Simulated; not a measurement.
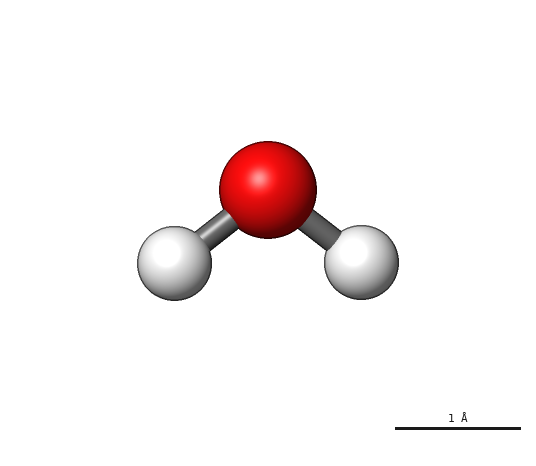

A ball-and-stick model of a molecule. Colours: hydrogen white, oxygen red.

Description:

It has 3 atoms: 2 hydrogen and 1 oxygen (H2O). The point group is C2v. Coordination: 1 O bent.

The parts below concern this one geometry. Atoms keep their numbers from picture to picture. Computed geometry: PBE0-D4/def2-TZVP optimisation.

Electronic properties

Properties computed with RKS PBE0-D4/def2-TZVPP.

What does the calculation give?

- HOMO energy (Kohn–Sham orbital): −8.90 eV
- LUMO energy (Kohn–Sham orbital): 0.85 eV
- HOMO–LUMO gap: 9.75 eV

Charges

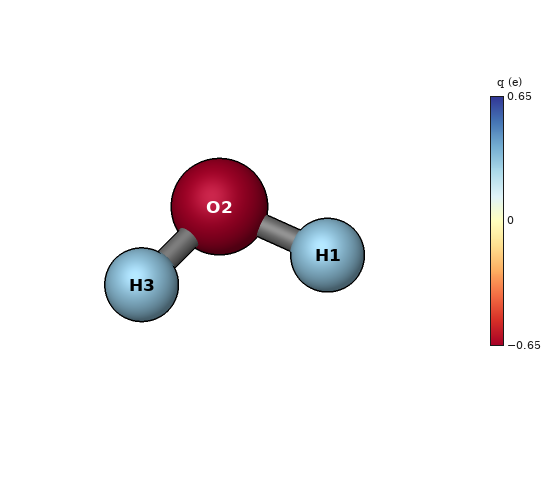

Atoms are coloured by their Mulliken charges. Level of theory: RKS PBE0-D4/def2-TZVP.

List the Mulliken charges.

```
atom  value (e)
  H1       0.32
  O2      −0.65
  H3       0.32
```

Thermal motion

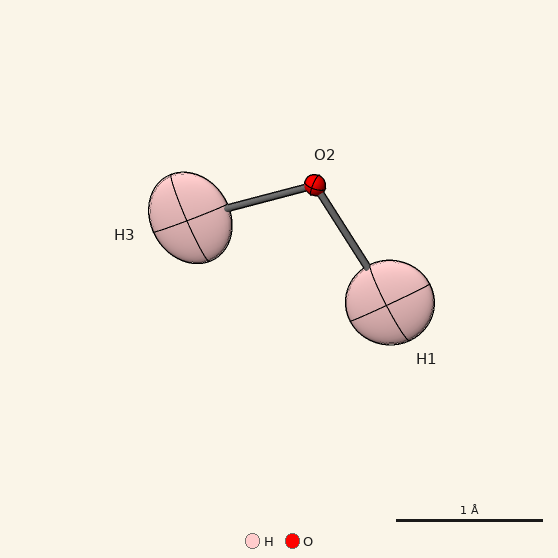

Displacement ellipsoids at the 50 % level, enlarged 3 times, from the internal vibrations of the free molecule (harmonic, no overall translation or rotation; no half-axis is drawn under 0.075 Å). Vibrations computed with RKS PBE0-D4/def2-TZVP. Temperature: 600 K.

Which atom moves most?

H1, H3, with U_eq = 0.0030 Å².

List U_eq and the three principal root-mean-square amplitudes for each kind of atom.

```
  atom  U_eq (Å²)   rms amplitudes (Å)
H1, H3     0.0030  0.000, 0.063, 0.071
    O2    0.00003  0.000, 0.004, 0.008
```

Mulliken values depend strongly on the basis set and can even reverse the polarity of a bond.

Wall times with 3 atoms in the input: PBE0-D4/def2-TZVPP, 0.51 s; PBE0-D4/def2-TZVP vibrational analysis, 0.96 s; PBE0-D4/def2-TZVP relaxation, 1.4 s. They ran on 4 threads of AMD EPYC 7R13. Launch command: `dft run in.yaml --threads 4 --pin off --events-out ev --progress --plain --max-ram 46080MiB --backend cpu`. Each time covers all that its run computed. The hosts were shared with other jobs. The program was a development build.
